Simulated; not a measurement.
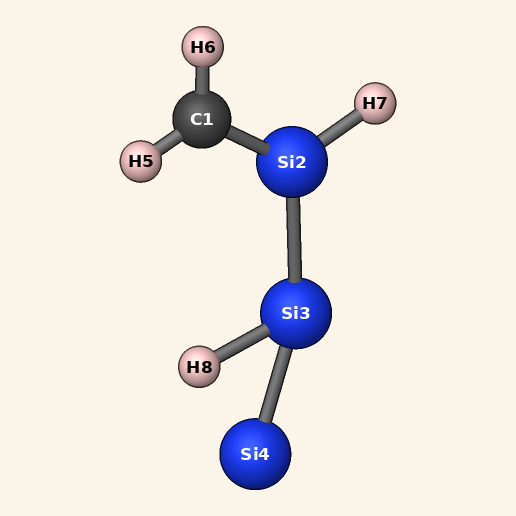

The questions are on Mulliken charges. The geometry was computed by an optimisation with PBE0-D4/def2-TZVP. No frequency run is at hand to confirm it as a minimum. Method: RKS PBE0-D4/def2-TZVP.

Which atom carries the highest charge (most positive or least negative)?

H6 (0.16 e).

And the lowest?

C1 (−0.46 e).

List the Mulliken charges.

```csv
atom,value (e)
C1,−0.46
Si2,0.12
Si3,−0.03
Si4,−0.05
H5,0.15
H6,0.16
H7,0.02
H8,0.08
```

Mulliken values depend strongly on the basis set and can even reverse the polarity of a bond.

Time and hardware: a run of the PBE0-D4/def2-TZVP calculation behind this (8 atoms in its input) took 49 s of wall time on 2 threads of Intel Xeon Platinum 8259CL. The host was shared, so the time is rough. The program was a development build.
